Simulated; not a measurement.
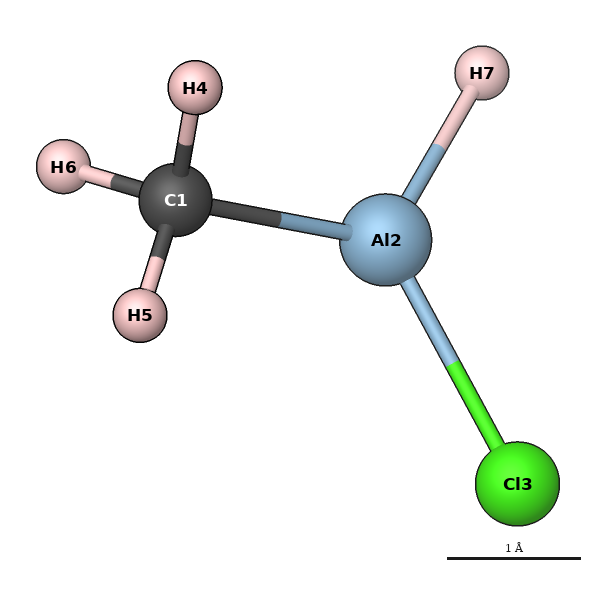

Source: calculation with the program.

The view is orthographic, and the bar gives the scale. Geometry: moved along internal coordinates away from the minimum.

Write Cartesian coordinates in Å in the frame of the picture: x to the right, y up, z towards the viewer, origin at the mean of the atomic positions.

```xyz
7
CH4AlCl
C   -0.79   0.18   0.51
Al   0.80  -0.12  -0.55
Cl   1.80  -1.97  -0.48
H   -0.64   1.03   1.19
H   -1.06  -0.69   1.11
H   -1.64   0.43  -0.13
H    1.53   1.14  -1.66
```

Cost: the run behind this (7 atoms in its input) needed 1.9 s on 2 threads (processor not recorded). The program was a development build.
